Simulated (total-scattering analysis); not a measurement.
# Bhatia–Thornton structure factors of amorphous Co₅₀Al₅₀

The sample is amorphous Co₅₀Al₅₀ at 300 K, 600 atoms in a periodic box. The method: classical molecular dynamics, EAM Co-Al potential (Vailhe and Farkas, J. Mater. Res. 12, 2559 (1997)). The density is 5.54 g/cm³. All curves are averages over 8.0 ps. How it was made: 600 atoms placed at random at 4.53 g/cm³, melted at 2390 K for 8 ps, cooled at 100 K/ps. So fast a quench leaves no time for crystals.

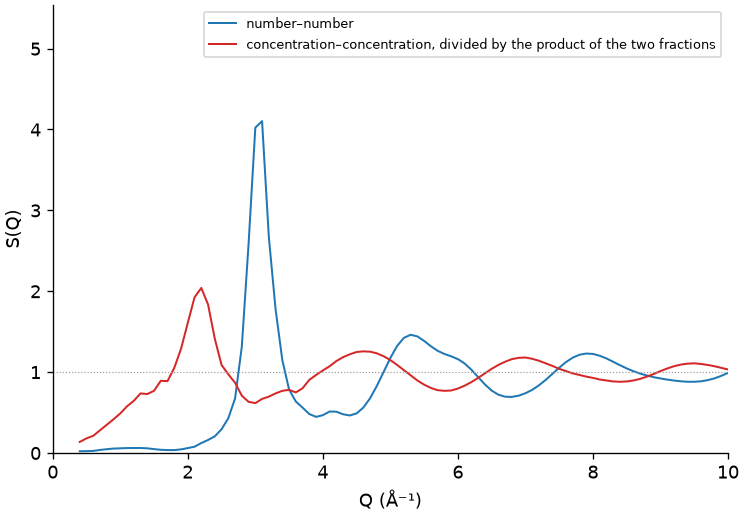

The number–number function only asks where atoms sit, not which kind they are. It is highest at 3.06 Å⁻¹. The concentration function asks how Al and Co are spread over those places. Its peak of 2.0 at 2.19 Å⁻¹ means that they alternate, in waves of 2π/2.19 = 2.9 Å (like atoms, both kinds taken together, are mostly 2.5 Å apart). In a random mix it would be 1 at every Q. Counted within 3.4 Å, 54 % of the neighbours of Al are Co, which makes up 50 % of all atoms, and 55 % of those of Co are Al (50 % of all atoms): unlike neighbours are preferred.

Unless a measurement is named, the values are calculated.

Run time: 18 s on 1 thread of Intel Xeon Platinum 8488C (Sapphire Rapids), shared host (LAMMPS, dynamics of 22045 steps in all, AlCo, 600 atoms).
